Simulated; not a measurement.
## Electronic structure of CF3GeNO (SMILES O=C=[N][Ge]([F])([F])[F]) in real space

Input

```
crystal:
  periodic: [false, false, false]
  atoms:
    - {symbol: O, position_ang: [1.205791, -2.164475, 1.607571]}
    - {symbol: C, position_ang: [0.998153, -1.214155, 0.983880]}
    - {symbol: N, position_ang: [0.871529, -0.197573, 0.342986]}
    - {symbol: Ge, position_ang: [-0.427798, 0.651302, -0.520731]}
    - {symbol: F, position_ang: [0.195473, 2.072923, -1.198696]}
    - {symbol: F, position_ang: [-1.705627, 1.076524, 0.515725]}
    - {symbol: F, position_ang: [-1.076423, -0.292446, -1.776336]}
basis:
  gaussian: {orbitals: def2-TZVPP}
hamiltonian: {xc: pbe0, dispersion: d4}
output: {orbitals: {seedname: orbitals}}
```

Launched as:

```sh
dft run in.yaml --threads 4 --pin off --events-out ev --progress --plain --max-ram 10444MiB
```

Geometry: PBE0-D4/def2-TZVP.

All numbers below come from RKS PBE0-D4/def2-TZVPP.

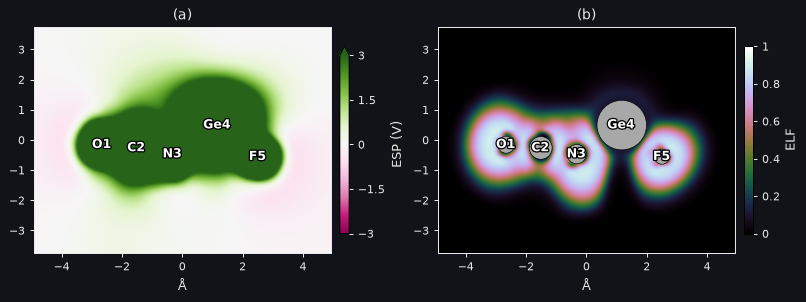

Figure 1. (a) molecular electrostatic potential; (b) electron localisation function on the plane of atoms N3, Ge4 and F5. Grey discs cover the atomic cores in the ELF map.

> Interpret the plot.

Atoms in the plane: O, C, N, Ge and F. C–O (1.16 Å): the ELF peaks at about 0.85 between the atoms; a multiple bond. C–N (1.21 Å): the ELF peaks at about 0.85 between the atoms (a multiple bond). Ge–F (1.69 Å): the ELF peaks at about 0.80 in the valence shell of F, 0.6 Å from its nucleus, and is about 0.25 at the midpoint. Ge–N (1.78 Å): the ELF peaks at about 0.85 in the valence shell of N, 0.6 Å from its nucleus, and is about 0.40 at the midpoint. The ELF also peaks beside N3, F5 and O1, away from the bonds: lone-pair regions. In this plane, outside the dense part of the molecule, the potential is most negative (−0.5 V) near F5.

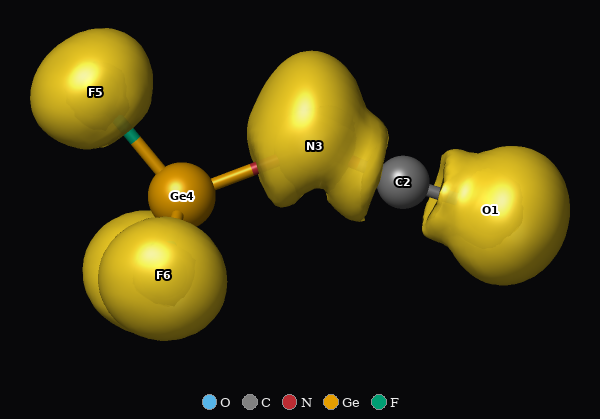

Figure 2. Isosurface of the ELF at 0.75 (yellow), seen across its widest extent. Core shells and regions of very low density are left out.

> Describe the localisation domains.

At this value the surface marks out one region on N in which the atom's valence shell and bonds are merged, one region on O in which the atom's valence shell and bonds are merged and three regions wrapped around F (the valence shell of each).

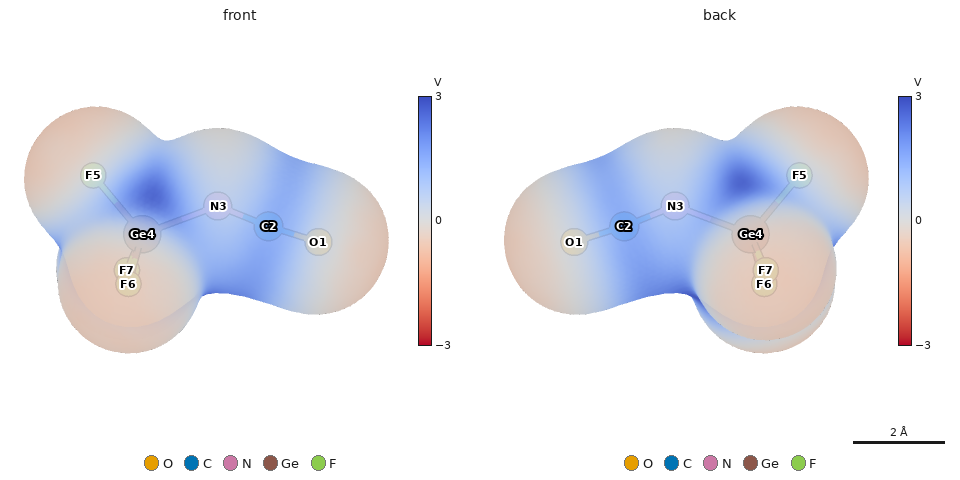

Figure 3. The electrostatic potential painted on the density surface at 0.002 e/bohr³, seen from the front and from behind; red is negative and blue positive.

> Where is the surface potential most negative and most positive?

The most negative region (about −0.5 V, or −12 kcal/mol for a unit charge) lies over O1, F5, F6 and F7, the most positive (about +2.7 V, or +62 kcal/mol for a unit charge) over Ge4.

Timing: a run of the PBE0-D4/def2-TZVPP single point behind this (7 atoms in its input) needed 2.1 s of wall time on 4 threads of Intel Xeon Platinum 8488C. The host was shared, so the time is rough. The program was a development build.
